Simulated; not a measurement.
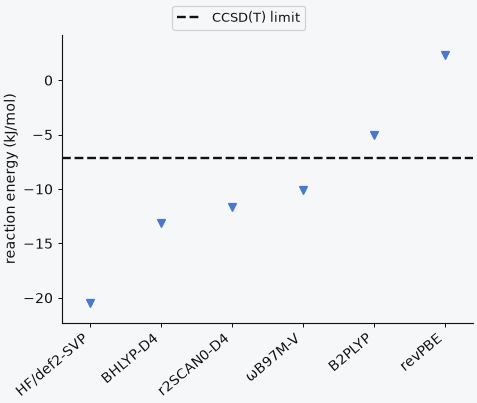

Electronic reaction energy of CH₆OSiZn ([SiH3]O[CH2][ZnH]) + CH₄S (CS) → C₂H₈OSSi ([SiH3]OCCS) + ZnH₂ ([ZnH2]) (SMILES in brackets) at several levels (functionals in def2-TZVPP unless a basis is named), isolated molecules at PBE0-D4 triple-zeta geometries, minima by their frequencies, no zero-point or thermal terms. The line is frozen-core CCSD(T) at the basis limit (MP2 extrapolated from triple and quadruple zeta, plus CCSD(T) less MP2 in a smaller set). Choice of cores on heavy atoms: Zn/Cu 3s3p. B2PLYP holds a correlation term that converges slowly with the basis, so part of the distance to the limit is basis error. No dispersion term is added to B2PLYP and revPBE. The distance of HF/def2-SVP to the limit includes basis error.

### What range do the values span, the line included?

From −20.5 kJ/mol (HF/def2-SVP) to 2.4 kJ/mol (revPBE).

### Give the values.

```csv
level,kJ/mol,less CCSD(T) limit
HF/def2-SVP,−20.5,−13.4
BHLYP-D4,−13.1,−6.0
r2SCAN0-D4,−11.7,−4.5
ωB97M-V,−10.0,−2.9
B2PLYP,−5.0,2.1
revPBE,2.4,9.5
CCSD(T) limit,−7.1,0.0
```

Known limits of this run: no scalar relativity up to krypton; one conformer of each flexible molecule.
